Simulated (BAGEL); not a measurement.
# PBE0/def2-SVPD (density fitting with cc-pvqz-jkfit) run of SiH4O2 (SMILES O[SiH2]O)

Aim: the energy change on altering one bond length of SiH4O2 at PBE0/def2-SVPD (density fitting with cc-pvqz-jkfit), from 2 runs. 

The calculation is run with BAGEL 1.2.2.

## 1. The structure to begin with

The species is SiH4O2 (7 atoms), meant as a singlet with charge 0. As SMILES, `O[SiH2]O`. Geometry: relaxed at PBE0-D4/def2-TZVP. This is one conformer, not always the lowest.

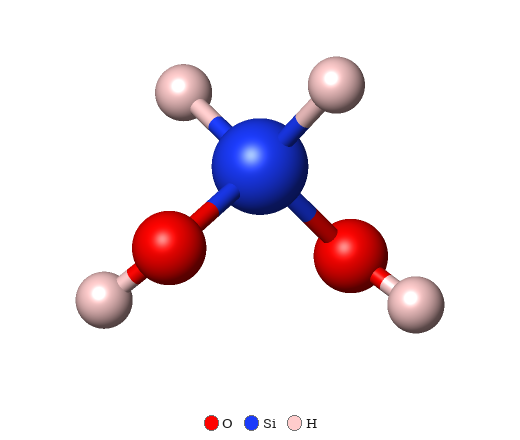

Viewed from a chosen angle; oxygen red, silicon blue, hydrogen pink.

## 2. A single-point energy at PBE0/def2-SVPD (density fitting with cc-pvqz-jkfit)

File input.json:

```json
{ "bagel": [

{
  "title": "molecule",
  "basis": "def2-svpd.json",
  "df_basis": "cc-pvqz-jkfit",
  "angstrom": true,
  "geometry": [
    { "atom": "O", "xyz": [   -1.385150,   -0.243860,   -0.354380 ] },
    { "atom": "Si", "xyz": [    0.051410,    0.422210,    0.079240 ] },
    { "atom": "O", "xyz": [    1.274030,   -0.668570,    0.183160 ] },
    { "atom": "H", "xyz": [   -1.456660,   -0.615580,   -1.234790 ] },
    { "atom": "H", "xyz": [    0.526670,    1.393040,   -0.933360 ] },
    { "atom": "H", "xyz": [   -0.229300,    1.048860,    1.391580 ] },
    { "atom": "H", "xyz": [    1.219010,   -1.336090,    0.868560 ] }
  ]
},
{
  "title": "ks",
  "xc_func": "pbe0"
},
{
  "title": "print",
  "file": "orbitals.molden",
  "orbitals": true
}

]}
```

The basis set def2-SVPD is read from a file made from the Basis Set Exchange's data (not shown).

Started as:

```
$ BAGEL_NUM_THREADS=1 BAGEL input.json > input.out
```

What it wrote:

```text
* using 1 threads per process

  ===============================================================
  ===============================================================

  *** Geometry ***

  { "atom" : "O", "xyz" : [     -2.617554,     -0.460829,     -0.669681 ] },
  { "atom" : "Si", "xyz" : [      0.097151,      0.797861,      0.149742 ] },
  { "atom" : "O", "xyz" : [      2.407568,     -1.263414,      0.346122 ] },
  { "atom" : "H", "xyz" : [     -2.752688,     -1.163278,     -2.333415 ] },
  { "atom" : "H", "xyz" : [      0.995262,      2.632464,     -1.763795 ] },
  { "atom" : "H", "xyz" : [     -0.433314,      1.982058,      2.629705 ] },
  { "atom" : "H", "xyz" : [      2.303595,     -2.524844,      1.641341 ] },

  Number of auxiliary basis functions:      564

  Since a DF basis is specified, we compute 2- and 3-index integrals:
    o Being stored without compression. Storage requirement is 0.047 GB

  Number of basis functions:      102
  Number of electrons      :       34

    * METHOD: MOLECULE                             0.45

  *** Kohn-Sham DFT ***

    * Removing 11393 points whose weight is below 1.00e-10
    * Grid points: 92949

  === Nuclear Repulsion ===
   120.4739519771

       - DIIS with orbital gradients will be used.

  === KS iteration (pbe0 / def2-svpd.json) ===
      0       -420.60630138          0.10299229           0.51
      1       -403.49541082          0.15725220           0.52
      2       -425.02611063          0.10626949           0.47
      3       -440.64833311          0.05243244           0.50
      4       -441.87851007          0.01347482           0.48
      5       -441.90664169          0.01073890           0.46
      6       -441.92509311          0.00815662           0.48
      7       -441.94487321          0.00379387           0.45
      8       -441.95054341          0.00036029           0.46
      9       -441.95058592          0.00012173           0.46
     10       -441.95059086          0.00003322           0.47
     11       -441.95059126          0.00000356           0.46
     12       -441.95059127          0.00000053           0.46
     13       -441.95059127          0.00000026           0.46
     14       -441.95059127          0.00000012           0.47
     15       -441.95059127          0.00000005           0.46
     16       -441.95059127          0.00000001           0.46
    * SCF iteration converged.

    * Permanent dipole moment:
           (    0.042335,     0.347630,     0.065187) a.u.

    * METHOD: KS                                   8.78

    * METHOD: PRINT                                0.02

  ===============================================================
```

Wall time 9.6 s (1 thread of Intel Xeon Platinum 8259CL at 2.50GHz (Skylake/Cascade Lake), shared host); peak memory 0.45 GiB.

## 3. The distorted shape

File input.json:

```json
{ "bagel": [

{
  "title": "molecule",
  "basis": "def2-svpd.json",
  "df_basis": "cc-pvqz-jkfit",
  "angstrom": "true",
  "geometry": [
    { "atom": "O", "xyz": [   -3.109044,   -1.043154,   -0.874731 ] },
    { "atom": "Si", "xyz": [    0.051410,    0.422210,    0.079240 ] },
    { "atom": "O", "xyz": [    1.274030,   -0.668570,    0.183160 ] },
    { "atom": "H", "xyz": [   -3.180554,   -1.414874,   -1.755141 ] },
    { "atom": "H", "xyz": [    0.526670,    1.393040,   -0.933360 ] },
    { "atom": "H", "xyz": [   -0.229300,    1.048860,    1.391580 ] },
    { "atom": "H", "xyz": [    1.219010,   -1.336090,    0.868560 ] }
  ]
},
{ "title": "ks", "xc_func": "pbe0" },
{ "title": "print", "file": "orbitals.molden", "orbitals": "true" }

]}
```

The basis set def2-SVPD is read from a file made from the Basis Set Exchange's data (not shown).

Started as:

```
$ BAGEL_NUM_THREADS=1 BAGEL input.json > input.out
```

What it wrote:

```text
* using 1 threads per process

  ===============================================================
  ===============================================================

  *** Geometry ***

  { "atom" : "O", "xyz" : [     -5.875242,     -1.971275,     -1.653002 ] },
  { "atom" : "Si", "xyz" : [      0.097151,      0.797861,      0.149742 ] },
  { "atom" : "O", "xyz" : [      2.407568,     -1.263414,      0.346122 ] },
  { "atom" : "H", "xyz" : [     -6.010376,     -2.673724,     -3.316736 ] },
  { "atom" : "H", "xyz" : [      0.995262,      2.632464,     -1.763795 ] },
  { "atom" : "H", "xyz" : [     -0.433314,      1.982058,      2.629705 ] },
  { "atom" : "H", "xyz" : [      2.303595,     -2.524844,      1.641341 ] },

  Number of auxiliary basis functions:      564

  Since a DF basis is specified, we compute 2- and 3-index integrals:
    o Being stored without compression. Storage requirement is 0.047 GB

  Number of basis functions:      102
  Number of electrons      :       34

    * METHOD: MOLECULE                             0.43

  *** Kohn-Sham DFT ***

    * Removing 9484 points whose weight is below 1.00e-10
    * Grid points: 94858

  === Nuclear Repulsion ===
    91.8858472984

       - DIIS with orbital gradients will be used.

  === KS iteration (pbe0 / def2-svpd.json) ===
      0       -420.41632699          0.08549505           0.61
      1       -392.15316572          0.09694059           0.48
      2       -391.36721428          0.19879670           0.47
      3       -407.65428775          0.10994771           0.50
      4       -427.79175752          0.07923672           0.49
      5       -440.62601750          0.04424736           0.58
      6       -431.33255650          0.05715535           0.48
      7       -425.78433025          0.11024039           0.48
      8       -441.23372137          0.02741240           0.48
      9       -441.27734833          0.02690177           0.50
     10       -441.39868877          0.02135045           0.48
     11       -441.57098549          0.01528851           0.48
     12       -440.15027508          0.05200698           0.49
     13       -441.01856801          0.02853020           0.48
     14       -441.72576580          0.00313582           0.49
     15       -441.73173429          0.00183599           0.50
     16       -441.73025659          0.00251287           0.51
     17       -441.73007349          0.00254338           0.50
     18       -441.73226022          0.00157515           0.53
     19       -441.73356599          0.00013989           0.54
     20       -441.73357651          0.00000805           0.56
     21       -441.73357656          0.00000241           0.52
     22       -441.73357658          0.00000194           0.49
     23       -441.73357660          0.00000111           0.57
     24       -441.73357661          0.00000067           0.48
     25       -441.73357661          0.00000062           0.49
     26       -441.73357661          0.00000070           0.48
     27       -441.73357661          0.00000013           0.47
     28       -441.73357661          0.00000001           0.50
     29       -441.73357661          0.00000001           0.49
     30       -441.73357661          0.00000001           0.49
    * SCF iteration converged.

    * Permanent dipole moment:
           (   -2.164438,    -0.617730,    -0.736754) a.u.

    * METHOD: KS                                  16.43

    * METHOD: PRINT                                0.02

  ===============================================================
```

It took 17 s on 1 thread of Intel Xeon Platinum 8259CL at 2.50GHz (Skylake/Cascade Lake), shared host; peak memory 0.46 GiB.

## 4. What came out

Level: PBE0/def2-SVPD (density fitting with cc-pvqz-jkfit).

```
                                                          quantity          value
                                         first shape: total energy  -441.95059 Eh
                                        first shape: dipole moment         0.91 D
                                          first shape: HOMO energy       -8.94 eV
                                          first shape: LUMO energy        0.05 eV
                                        first shape: HOMO–LUMO gap        9.00 eV
                                     distorted shape: total energy  -441.73358 Eh
                                    distorted shape: dipole moment         6.02 D
                                      distorted shape: HOMO energy       -6.50 eV
                                      distorted shape: LUMO energy       -4.38 eV
                                    distorted shape: HOMO–LUMO gap        2.11 eV
energy change with the O1–Si2 bond stretched from 1.642 to 3.612 Å       5.905 eV
```

In words: One bond (distorted shape) is far stretched, which a spin-restricted single reference describes badly; a broken-symmetry solution may lie lower. With the O1–Si2 bond stretched from 1.642 to 3.612 Å the energy rises by 5.91 eV (570 kJ/mol). The first shape isn't relaxed at this level, so the change isn't measured from a minimum. A restricted reference can't describe the breaking bond well at this length.
